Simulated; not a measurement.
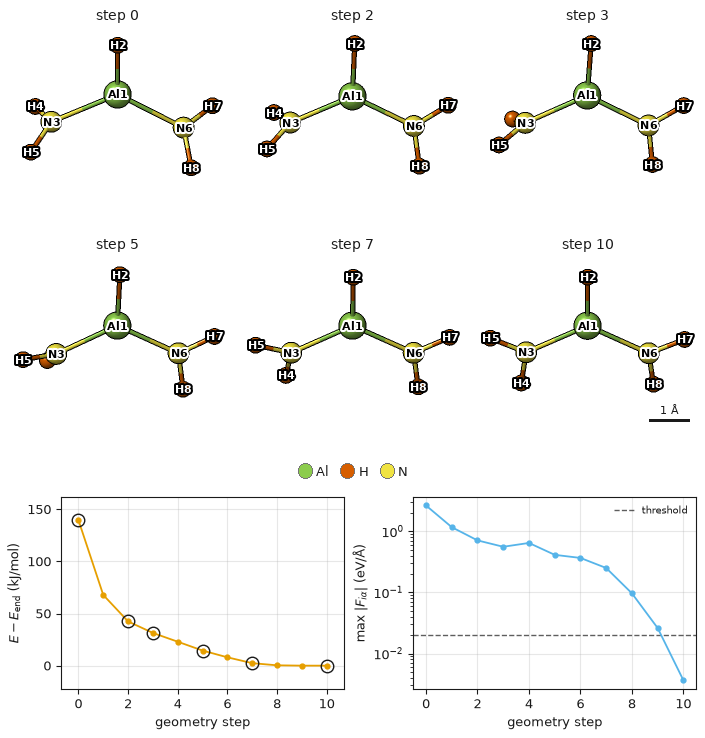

Frames of a relaxation of AlN₂H₅, marked on the history of the run. A ball-and-stick model, seen at a tilt.

The run prepares the start of a later molecular dynamics calculation, from a guessed geometry.

The calculation used RKS BHLYP/def2-SVP.

Input
```yaml
crystal:
  periodic: [false, false, false]
  atoms:
    - { symbol: Al, position_ang: [0.0, 0.0, 0.0] }
    - { symbol: H, position_ang: [0.0, 0.0, 1.56] }
    - { symbol: "N", position_ang: [1.6627, 0.0, -0.96] }
    - { symbol: H, position_ang: [2.1293, -0.9179, -1.2118] }
    - { symbol: H, position_ang: [2.1141, 0.9179, -1.2382] }
    - { symbol: "N", position_ang: [-1.6627, 0.0, -0.96] }
    - { symbol: H, position_ang: [-2.3316, -0.8164, -0.8614] }
    - { symbol: H, position_ang: [-1.9118, 0.8164, -1.5886] }
basis:
  gaussian: { orbitals: def2-SVP }
hamiltonian:
  xc: { name: BHLYP }
relax:
  f_tol: 0.02
  max_steps: 40
```

Command:
```bash
dft run input.yaml --threads 1 --pin off --max-ram 2048MiB --backend cpu --events-out ev --progress --plain --runs-dir out
```

What happens along the run?

The atom that moves furthest after the best rigid fit is H4 (1.31 Å). By element the largest moves are H 1.31 Å, N 0.16 Å, Al 0.06 Å. Some distances before and after: Al1–N3 1.920 → 1.767 Å, N3–H4 1.060 → 1.007 Å, Al1–H2 1.560 → 1.571 Å. Bond angles that change, for instance: H4–N3–H5 120.0° → 109.5°, Al1–N3–H4 120.0° → 126.6°, Al1–N3–H5 120.0° → 123.8°. Among other motions, groups turn about Al1–N3 by about 90°, Al1–N6 by about 60°. The energy falls by 139.7 kJ/mol in 10 geometry steps. The largest force component goes from 2.7 to 0.0037 eV/Å. Cost: 25 s on 1 thread of Arm Neoverse V1, with other jobs on the host, peak memory 0.13 GiB. From step 0 to 2: H8 moves most (0.39 Å), energy −97.2 kJ/mol. From step 2 to 3: H4 moves most (0.20 Å), energy −11.1 kJ/mol. From step 3 to 5: H5 moves most (0.39 Å), energy −16.9 kJ/mol. From step 5 to 7: H4 moves most (0.40 Å), energy −12.1 kJ/mol. From step 7 to 10: H4 moves most (0.24 Å), energy −2.40 kJ/mol.
